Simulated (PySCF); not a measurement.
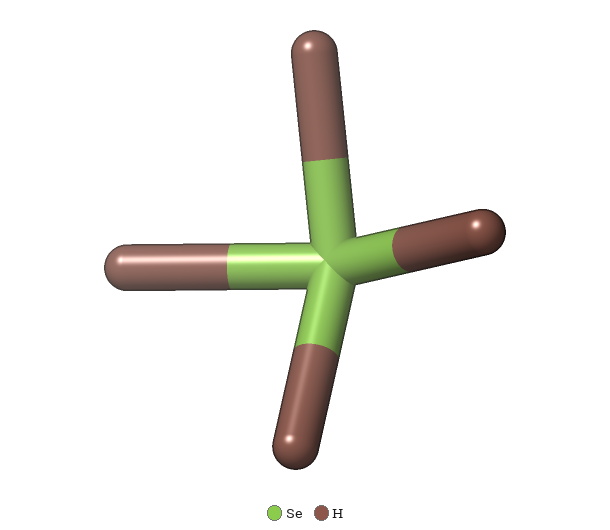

The computed structure is the end point of a PBE0/def2-TZVP optimisation. Properties computed with RKS-based PBE0, Se def2-TZVP, H def2-TZVP; non-relativistic; density fitting (PySCF 2.14.0).

**Estimate the HOMO energy (Kohn–Sham orbital).**

−6.41 eV.

**Estimate the mean static polarisability.**

34.5 bohr³.

**Estimate the HOMO–LUMO gap.**

5.27 eV.

**Give the dipole moment at this level.**

0.11 D.

Timing: the PySCF run behind this (5 atoms in its input) took 18 s of wall time on 2 threads of Arm Neoverse N1. The host was shared with other jobs, which can slow a run.
